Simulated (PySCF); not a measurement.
**C$_{2}$HF$_{3}$: saddle-point search (part 1 of 4)**

C$_{2}$HF$_{3}$, SMILES FC=C(F)F, computed with HF/MINAO, RHF, dispersion D3(0) (PySCF 2.14.0).

Figures and captions count atoms from 1; PySCF's output counts them from 0.

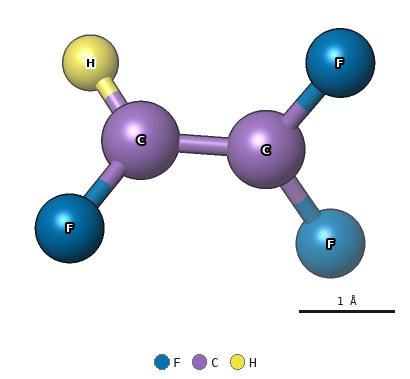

*The structure as given in the input (ball-and-stick view, seen on its broad side).*

Bond lengths as drawn: C–C 1.32 Å, C–F 1.31 to 1.33 Å and C–H 1.08 Å.

The input (run.py):
```python
# FC=C(F)F
from pyscf import gto, scf
from pyscf.geomopt.geometric_solver import kernel as optimise

mol = gto.Mole()
mol.atom = 'start.xyz'
mol.charge = 0
mol.max_memory = 1860
mol.basis = 'minao'
mol.verbose = 3
mol.build()

mf = scf.RHF(mol)
mf = mf.density_fit(auxbasis='def2-universal-jkfit')
mf.disp = 'd3zero'
converged, mol_eq = optimise(mf, maxsteps=60, transition=True, hessian=True)
print('converged:', converged)
print(mol_eq.tostring())

mf.reset(mol_eq)
mol = mol_eq
mf.kernel()
etot = mf.e_tot
print(f'total energy: {etot:.8f} hartree')
```

File start.xyz:
```
6

F      0.029589    -0.250058     1.754469
C     -0.353300     0.181600     0.553600
C      0.342700    -0.121300    -0.526600
F      0.577800    -1.334100    -0.955300
F      0.885500     0.787000    -1.303100
H     -1.250155     0.781764     0.522736
```

Launched with:
```bash
OMP_NUM_THREADS=1 python run.py
```

Log:
```
converged SCF energy = -374.165238226017

WARN: DFTD3 does not support analytical Hessian, using finite difference

WARN: Mole.unit (angstrom) is changed to Bohr

#|     Arguments passed to driver run_optimizer():      |#
customengine              <pyscf.geomopt.geometric_solver.PySCFEngine object>
maxiter                   60
transition                True
----------------------------------------------------------
 Transition state optimization requested.
Custom engine selected.
Requested bond order-based connectivity but it is not available in the current engine
Bonds will be generated from interatomic distances less than 1.20 times sum of covalent radii
18 internal coordinates being used (instead of 18 Cartesians)
Internal coordinate system (atoms numbered from 1):
Distance 1-2
Distance 2-3
Distance 2-6
Distance 3-4
Distance 3-5
Angle 1-2-6
Angle 3-2-6
Angle 2-3-5
Angle 4-3-5
Out-of-Plane 2-1-3-6
Out-of-Plane 3-2-4-5
Dihedral 1-2-3-4
Dihedral 1-2-3-5
Dihedral 6-2-3-4
Dihedral 6-2-3-5
Translation-X 1-6
Translation-Y 1-6
Translation-Z 1-6
Rotation-A 1-6
Rotation-B 1-6
Rotation-C 1-6
<class 'geometric.internal.Distance'> : 5
<class 'geometric.internal.Angle'> : 4
<class 'geometric.internal.OutOfPlane'> : 2
<class 'geometric.internal.Dihedral'> : 4
<class 'geometric.internal.TranslationX'> : 1
<class 'geometric.internal.TranslationY'> : 1
<class 'geometric.internal.TranslationZ'> : 1
<class 'geometric.internal.RotationA'> : 1
<class 'geometric.internal.RotationB'> : 1
<class 'geometric.internal.RotationC'> : 1
> ===== Optimization Info: ====
> Job type: Transition state optimization
> Maximum number of optimization cycles: 60
> Initial / maximum trust radius (Angstrom): 0.010 / 0.030
> Convergence Criteria:
> Will converge when all 5 criteria are reached:
>  |Delta-E| < 1.00e-06
>  RMS-Grad  < 3.00e-04
>  Max-Grad  < 4.50e-04
>  RMS-Disp  < 1.20e-03
>  Max-Disp  < 1.80e-03
> === End Optimization Info ===

Geometry optimization cycle 1
Cartesian coordinates (Angstrom)
 Atom        New coordinates             dX        dY        dZ
   F   0.029589  -0.250058   1.754469    0.000000  0.000000  0.000000
   C  -0.353300   0.181600   0.553600    0.000000  0.000000  0.000000
   C   0.342700  -0.121300  -0.526600    0.000000  0.000000  0.000000
   F   0.577800  -1.334100  -0.955300   -0.000000  0.000000  0.000000
   F   0.885500   0.787000  -1.303100   -0.000000  0.000000  0.000000
   H  -1.250155   0.781764   0.522736    0.000000  0.000000  0.000000

WARN: Mole.unit (angstrom) is changed to Bohr

converged SCF energy = -374.165238226019
--------------- DFRHF_Scanner gradients ---------------
         x                y                z
0 F    -0.0169748906     0.0788624411    -0.1242572861
1 C     0.0406270720    -0.0403428827    -0.0162051128
2 C     0.0111221014    -0.0047168738    -0.0106401047
3 F    -0.0582561177     0.1481005031     0.0361974718
4 F    -0.0339636310    -0.1038451079     0.1129036394
5 H     0.0574454659    -0.0780580797     0.0020013924
----------------------------------------------
cycle 1: E = -374.165238226  dE = -374.165  norm(grad) = 0.294052
>> Using Hessian data provided via params...
>> Initial Cartesian Hessian Eigenvalues
Hessian Eigenvalues:  -8.154e-02 -7.272e-02 -5.519e-02 -4.061e-02 -3.237e-02 -2.357e-02 -5.604e-03
-5.851e-10 -3.177e-10  2.664e-09  4.566e-02  9.804e-02    .....    1.555e+00  1.752e+00  2.360e+00

== Summary of harmonic free energy analysis ==
Note: Rotational symmetry is set to 1 regardless of true symmetry
4 Imaginary Frequencies (cm^-1): 820.516i 418.736i 318.628i 126.468i
Note: Free energy does not include contribution from imaginary mode(s)

Free energy contributions calculated at @ 300.00 K:
Zero-point vibrational energy:                                   17.5563 kcal/mol
H   (Trans + Rot + Vib = Tot):   1.4904 +   0.8942 +   0.4419 =   2.8265 kcal/mol
S   (Trans + Rot + Vib = Tot):  39.1842 +  25.4942 +   2.0997 =  66.7781 cal/mol/K
TS  (Trans + Rot + Vib = Tot):  11.7553 +   7.6482 +   0.6299 =  20.0334 kcal/mol

Ground State Electronic Energy    : E0                        =  -374.16523823 au (   -234792.2319 kcal/mol)
Free Energy Correction (Harmonic) : ZPVE + [H-TS]_T,R,V       =     0.00055692 au (         0.3495 kcal/mol)
Gibbs Free Energy (Harmonic)      : E0 + ZPVE + [H-TS]_T,R,V  =  -374.16468131 au (   -234791.8824 kcal/mol)

Step    0 : Gradient = 1.200e-01/1.632e-01 (rms/max) Energy = -374.1652382260
Hessian Eigenvalues:  -4.927e-08 -2.006e-08  7.273e-09  1.595e-08  3.659e-08  7.476e-08  4.462e-03
 2.657e-02  4.024e-02  1.211e-01  2.452e-01  4.912e-01    .....    8.313e-01  8.730e-01  9.606e-01

Geometry optimization cycle 2
Cartesian coordinates (Angstrom)
 Atom        New coordinates             dX        dY        dZ
   F   0.023693  -0.225980   1.771749   -0.005896  0.024078  0.017280
   C  -0.355633   0.197267   0.557513   -0.002333  0.015667  0.003913
   C   0.343695  -0.125046  -0.526578    0.000995 -0.003746  0.000022
   F   0.575933  -1.352848  -0.942591   -0.001867 -0.018748  0.012709
   F   0.893151   0.776490  -1.321265    0.007651 -0.010510 -0.018165
   H  -1.252935   0.806175   0.517819   -0.002780  0.024411 -0.004917
converged SCF energy = -374.176951646171
--------------- DFRHF_Scanner gradients ---------------
         x                y                z
0 F    -0.0134774478     0.0730348268    -0.1134659932
1 C     0.0328429123    -0.0359688911    -0.0122086075
2 C     0.0115171793    -0.0043587397    -0.0123465510
3 F    -0.0545099150     0.1350187371     0.0299640840
4 F    -0.0290790518    -0.0928188930     0.1053928601
5 H     0.0527063230    -0.0749070402     0.0026642076
----------------------------------------------
cycle 2: E = -374.176951646  dE = -0.0117134  norm(grad) = 0.268849
Step    1 : Displace = 1.011e-02/1.308e-02 (rms/max) Trust = 1.000e-02 (=) Grad = 1.098e-01/1.487e-01 (rms/max) E (change) = -374.1769516462 (-1.171e-02) Quality = 0.999
Hessian Eigenvalues:  -2.006e-08  5.955e-09  1.590e-08  2.994e-08  7.412e-08  2.534e-03  4.469e-03
 2.670e-02  4.028e-02  1.211e-01  2.452e-01  4.912e-01    .....    8.251e-01  8.728e-01  9.520e-01

Geometry optimization cycle 3
Cartesian coordinates (Angstrom)
 Atom        New coordinates             dX        dY        dZ
   F   0.006199  -0.225183   1.810813   -0.017494  0.000797  0.039064
   C  -0.368243   0.211548   0.586352   -0.012610  0.014281  0.028839
   C   0.340662  -0.109125  -0.508499   -0.003033  0.015921  0.018079
   F   0.579233  -1.347306  -0.933264    0.003300  0.005542  0.009326
   F   0.894627   0.804541  -1.307957    0.001476  0.028051  0.013308
   H  -1.270703   0.827930   0.545714   -0.017767  0.021755  0.027895
converged SCF energy = -374.192192115134
--------------- DFRHF_Scanner gradients ---------------
         x                y                z
0 F    -0.0090190975     0.0674175209    -0.0969501417
1 C     0.0232273393    -0.0297466298    -0.0080037835
2 C     0.0119027215    -0.0035606585    -0.0142399673
3 F    -0.0504190743     0.1160316346     0.0243991151
4 F    -0.0219431787    -0.0803295100     0.0928532316
5 H     0.0462512897    -0.0698123573     0.0019415458
----------------------------------------------
cycle 3: E = -374.192192115  dE = -0.0152405  norm(grad) = 0.234616
Step    2 : Displace = 1.465e-02/1.873e-02 (rms/max) Trust = 1.414e-02 (+) Grad = 9.578e-02/1.288e-01 (rms/max) E (change) = -374.1921921151 (-1.524e-02) Quality = 0.997
Hessian Eigenvalues:   4.416e-09  1.581e-08  2.554e-08  7.387e-08  2.353e-03  4.421e-03  6.265e-03
 2.725e-02  4.043e-02  1.211e-01  2.452e-01  4.912e-01    .....    8.066e-01  8.722e-01  9.355e-01

Geometry optimization cycle 4
Cartesian coordinates (Angstrom)
 Atom        New coordinates             dX        dY        dZ
   F  -0.040011  -0.222438   1.824950   -0.046210  0.002745  0.014137
   C  -0.415229   0.213429   0.581244   -0.046986  0.001881 -0.005109
   C   0.311657  -0.107860  -0.524056   -0.029004  0.001265 -0.015557
   F   0.580679  -1.362077  -0.944239    0.001446 -0.014771 -0.010974
   F   0.855515   0.821104  -1.343709   -0.039112  0.016563 -0.035752
   H  -1.335310   0.826395   0.532001   -0.064607 -0.001535 -0.013714
converged SCF energy = -374.210603779095
--------------- DFRHF_Scanner gradients ---------------
         x                y                z
0 F    -0.0043099879     0.0585608796    -0.0760294710
1 C     0.0124325081    -0.0221907476    -0.0031035254
2 C     0.0120322534    -0.0025711167    -0.0156706857
3 F    -0.0463808164     0.0908811593     0.0157449355
4 F    -0.0116071977    -0.0630384180     0.0773919738
5 H     0.0378332405    -0.0616417566     0.0016667728
----------------------------------------------
cycle 4: E = -374.210603779  dE = -0.0184117  norm(grad) = 0.190453
Step    3 : Displace = 2.083e-02/2.615e-02 (rms/max) Trust = 2.000e-02 (+) Grad = 7.775e-02/1.032e-01 (rms/max) E (change) = -374.2106037791 (-1.841e-02) Quality = 0.992
Hessian Eigenvalues:   1.580e-08  2.554e-08  7.385e-08  2.346e-03  4.415e-03  5.235e-03  9.207e-03
 2.857e-02  4.083e-02  1.211e-01  2.452e-01  4.912e-01    .....    7.846e-01  8.716e-01  9.233e-01

Geometry optimization cycle 5
Cartesian coordinates (Angstrom)
 Atom        New coordinates             dX        dY        dZ
   F  -0.005993  -0.186518   1.821142    0.034018  0.035920 -0.003808
   C  -0.399604   0.277119   0.565786    0.015625  0.063690 -0.015458
   C   0.326903  -0.039197  -0.570153    0.015246  0.068663 -0.046096
   F   0.620307  -1.312867  -1.003358    0.039628  0.049209 -0.059119
   F   0.847666   0.914671  -1.419473   -0.007849  0.093567 -0.075764
   H  -1.338008   0.900974   0.531443   -0.002698  0.074578 -0.000558
converged SCF energy = -374.231411576855
--------------- DFRHF_Scanner gradients ---------------
         x                y                z
0 F     0.0014271555     0.0479428177    -0.0487271347
1 C     0.0011222082    -0.0142297216     0.0010550570
2 C     0.0110613108    -0.0014885140    -0.0157096330
3 F    -0.0390447129     0.0598047954     0.0068446138
4 F     0.0010734253    -0.0417921794     0.0568208807
5 H     0.0243606131    -0.0502371981    -0.0002837838
----------------------------------------------
cycle 5: E = -374.231411577  dE = -0.0208078  norm(grad) = 0.135988
Step    4 : Displace = 3.038e-02/3.760e-02 (rms/max) Trust = 2.828e-02 (+) Grad = 5.552e-02/7.175e-02 (rms/max) E (change) = -374.2314115769 (-2.081e-02) Quality = 0.981
Hessian Eigenvalues:   2.523e-08  7.370e-08  2.346e-03  4.375e-03  5.003e-03  7.510e-03  1.108e-02
 3.123e-02  4.200e-02  1.211e-01  2.452e-01  4.911e-01    .....    7.764e-01  8.712e-01  9.176e-01

Geometry optimization cycle 6
Cartesian coordinates (Angstrom)
 Atom        New coordinates             dX        dY        dZ
   F  -0.065614  -0.239805   1.812130   -0.059620 -0.053287 -0.009012
   C  -0.431632   0.298369   0.553280   -0.032028  0.021250 -0.012506
   C   0.288941  -0.035775  -0.604219   -0.037962  0.003422 -0.034067
   F   0.549293  -1.335538  -1.058957   -0.071014 -0.022671 -0.055599
   F   0.840183   0.923604  -1.466967   -0.007482  0.008933 -0.047493
   H  -1.350316   0.986783   0.533395   -0.012308  0.085809  0.001952
converged SCF energy = -374.246355605162
--------------- DFRHF_Scanner gradients ---------------
         x                y                z
0 F     0.0088676967     0.0383624063    -0.0266424237
1 C    -0.0060948198    -0.0083794908     0.0030624216
2 C     0.0097189566    -0.0012176373    -0.0136879803
3 F    -0.0305508370     0.0369877222    -0.0002091162
4 F     0.0081826589    -0.0255834336     0.0395758415
5 H     0.0098763446    -0.0401695668    -0.0020987430
----------------------------------------------
cycle 6: E = -374.246355605  dE = -0.014944  norm(grad) = 0.0946832
Step    5 : Displace = 3.069e-02/3.798e-02 (rms/max) Trust = 3.000e-02 (+) Grad = 3.865e-02/4.797e-02 (rms/max) E (change) = -374.2463556052 (-1.494e-02) Quality = 0.976
Hessian Eigenvalues:   7.337e-08  2.344e-03  4.317e-03  4.909e-03  5.599e-03  9.082e-03  1.094e-02
 3.417e-02  4.524e-02  1.211e-01  2.451e-01  4.904e-01    .....    7.749e-01  8.710e-01  9.162e-01

Geometry optimization cycle 7
Cartesian coordinates (Angstrom)
 Atom        New coordinates             dX        dY        dZ
   F  -0.162846  -0.267997   1.799701   -0.097232 -0.028192 -0.012429
   C  -0.447670   0.315242   0.521154   -0.016039  0.016872 -0.032126
   C   0.336988  -0.024540  -0.606849    0.048047  0.011235 -0.002630
   F   0.643975  -1.341678  -1.039684    0.094682 -0.006140  0.019273
   F   0.917321   0.944131  -1.469817    0.077138  0.020527 -0.002850
   H  -1.365160   1.031119   0.458970   -0.014844  0.044336 -0.074425
converged SCF energy = -374.256849404115
--------------- DFRHF_Scanner gradients ---------------
         x                y                z
0 F     0.0130224380     0.0300518299    -0.0115710277
1 C    -0.0092103379    -0.0043050947     0.0029981622
2 C     0.0088060353    -0.0010411445    -0.0101342190
3 F    -0.0254910834     0.0202716229    -0.0067835988
4 F     0.0120629544    -0.0137232260     0.0282486330
5 H     0.0008099936    -0.0312539875    -0.0027579497
----------------------------------------------
cycle 7: E = -374.256849404  dE = -0.0104938  norm(grad) = 0.0687308
Step    6 : Displace = 3.038e-02/3.864e-02 (rms/max) Trust = 3.000e-02 (=) Grad = 2.806e-02/3.474e-02 (rms/max) E (change) = -374.2568494041 (-1.049e-02) Quality = 0.985
Hessian Eigenvalues:   2.330e-03  2.899e-03  4.304e-03  4.992e-03  5.753e-03  9.410e-03  1.121e-02
 3.517e-02  4.803e-02  1.211e-01  2.449e-01  4.889e-01    .....    7.747e-01  8.709e-01  9.164e-01

Geometry optimization cycle 8
Cartesian coordinates (Angstrom)
 Atom        New coordinates             dX        dY        dZ
   F  -0.205527  -0.173989   1.808676   -0.042681  0.094007  0.008975
   C  -0.443428   0.387375   0.497956    0.004242  0.072133 -0.023198
   C   0.343954  -0.043599  -0.603691    0.006966 -0.019059  0.003158
   F   0.651938  -1.404032  -0.933357    0.007963 -0.062354  0.106327
   F   0.932007   0.859020  -1.550286    0.014687 -0.085111 -0.080469
   H  -1.340586   1.143949   0.390176    0.024574  0.112830 -0.068794
converged SCF energy = -374.265356037058
--------------- DFRHF_Scanner gradients ---------------
         x                y                z
0 F     0.0149987439     0.0226771967    -0.0035224467
1 C    -0.0097529494    -0.0007451024     0.0020354888
2 C     0.0070178169    -0.0015243638    -0.0063665653
3 F    -0.0212083431     0.0088382898    -0.0103749937
4 F     0.0148963754    -0.0048589668     0.0202336624
5 H    -0.0059516438    -0.0243870536    -0.0020051456
----------------------------------------------
cycle 8: E = -374.265356037  dE = -0.00850663  norm(grad) = 0.0535554
Step    7 : Displace = 3.270e-02/4.392e-02 (rms/max) Trust = 3.000e-02 (=) Grad = 2.186e-02/2.742e-02 (rms/max) E (change) = -374.2653560371 (-8.507e-03) Quality = 0.988
Hessian Eigenvalues:   1.173e-03  3.016e-03  4.309e-03  5.008e-03  5.778e-03  9.384e-03  1.205e-02
 3.474e-02  4.670e-02  1.211e-01  2.447e-01  4.876e-01    .....    7.746e-01  8.708e-01  9.156e-01

Geometry optimization cycle 9
Cartesian coordinates (Angstrom)
 Atom        New coordinates             dX        dY        dZ
   F  -0.229328  -0.085789   1.817208   -0.023801  0.088201  0.008532
   C  -0.439864   0.452077   0.485155    0.003564  0.064703 -0.012801
   C   0.323617  -0.056927  -0.600698   -0.020337 -0.013327  0.002994
   F   0.619236  -1.445284  -0.846633   -0.032702 -0.041253  0.086724
   F   0.896874   0.780818  -1.623826   -0.035134 -0.078202 -0.073540
   H  -1.307917   1.249594   0.348862    0.032669  0.105645 -0.041314
converged SCF energy = -374.271813611939
--------------- DFRHF_Scanner gradients ---------------
         x                y                z
0 F     0.0155620793     0.0179751460     0.0005315086
1 C    -0.0083929156     0.0008848054     0.0004735646
2 C     0.0051930799    -0.0011898267    -0.0031373495
3 F    -0.0186604829     0.0024402269    -0.0109797647
4 F     0.0161833364    -0.0004936831     0.0147193258
5 H    -0.0098850971    -0.0196166685    -0.0016072847
----------------------------------------------
cycle 9: E = -374.271813612  dE = -0.00645757  norm(grad) = 0.045977
Step    8 : Displace = 2.923e-02/3.901e-02 (rms/max) Trust = 3.000e-02 (=) Grad = 1.877e-02/2.378e-02 (rms/max) E (change) = -374.2718136119 (-6.458e-03) Quality = 0.995
Hessian Eigenvalues:   6.487e-04  3.022e-03  4.306e-03  5.008e-03  5.925e-03  9.503e-03  1.310e-02
 3.353e-02  4.413e-02  1.211e-01  2.447e-01  4.877e-01    .....    7.746e-01  8.708e-01  9.154e-01

Geometry optimization cycle 10
Cartesian coordinates (Angstrom)
 Atom        New coordinates             dX        dY        dZ
   F  -0.271529   0.011814   1.817347   -0.042201  0.097603  0.000139
   C  -0.445788   0.523279   0.466204   -0.005924  0.071201 -0.018950
   C   0.292115  -0.058068  -0.598456   -0.031502 -0.001141  0.002242
   F   0.570628  -1.465504  -0.767417   -0.048608 -0.020220  0.079215
   F   0.847731   0.713891  -1.686752   -0.049143 -0.066927 -0.062926
   H  -1.272869   1.364563   0.296637    0.035048  0.114969 -0.052224
converged SCF energy = -374.277653659061
--------------- DFRHF_Scanner gradients ---------------
         x                y                z
0 F     0.0154185235     0.0145366201     0.0027440730
1 C    -0.0064067904     0.0012761624    -0.0012429546
2 C     0.0037699744    -0.0004736640    -0.0002934960
3 F    -0.0168380054    -0.0012111169    -0.0105780687
4 F     0.0162541186     0.0017015985     0.0108009643
5 H    -0.0121978207    -0.0158296002    -0.0014305181
----------------------------------------------
cycle 10: E = -374.277653659  dE = -0.00584005  norm(grad) = 0.041199
Step    9 : Displace = 2.967e-02/3.809e-02 (rms/max) Trust = 3.000e-02 (=) Grad = 1.682e-02/2.137e-02 (rms/max) E (change) = -374.2776536591 (-5.840e-03) Quality = 0.995
Hessian Eigenvalues:   1.661e-04  3.133e-03  4.365e-03  5.009e-03  6.060e-03  9.651e-03  1.415e-02
 3.183e-02  4.235e-02  1.211e-01  2.447e-01  4.877e-01    .....    7.745e-01  8.708e-01  9.154e-01
```

The PySCF run behind this (6 atoms in its input) took 20 s of wall time on one thread of Arm Neoverse V1. The host was shared, so the time is rough.
